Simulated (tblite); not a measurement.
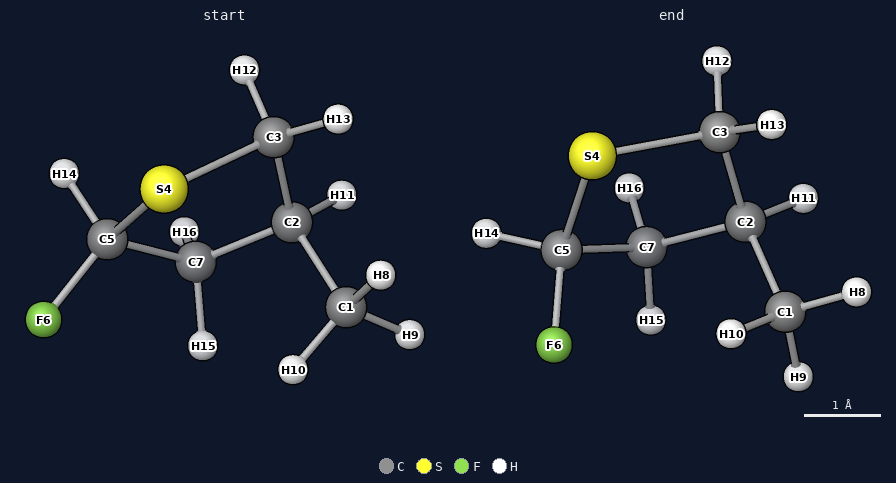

The structure of C₅H₉FS before (left) and after (right) a relaxation, at one scale.

Style: ball-and-stick. Shown at a tilt.

These are results of GFN2-xTB geometry optimisation, gas phase (tblite), not measurements. 

Q: Summarise the run.

A: The largest move after the best rigid fit is that of H9, 0.96 Å. Largest moves by element: H 0.96 Å, F 0.94 Å, S 0.58 Å, C 0.26 Å. Among the contacts that change: C2–C7 1.478 → 1.532 Å, C5–C7 1.475 → 1.521 Å, C2–C3 1.482 → 1.524 Å, C1–H8 1.125 → 1.088 Å. Bond angles that change, for instance: C2–C3–S4 99.1° → 106.8°, C3–C2–C7 111.4° → 105.3°, F6–C5–H14 110.8° → 105.8°. Among other motions, torsion angles change about C5–C7 by about 50°, C1–C2 by about 45°, S4–C5 by about 45°. Over 81 geometry steps the energy falls by 71.8 kJ/mol.
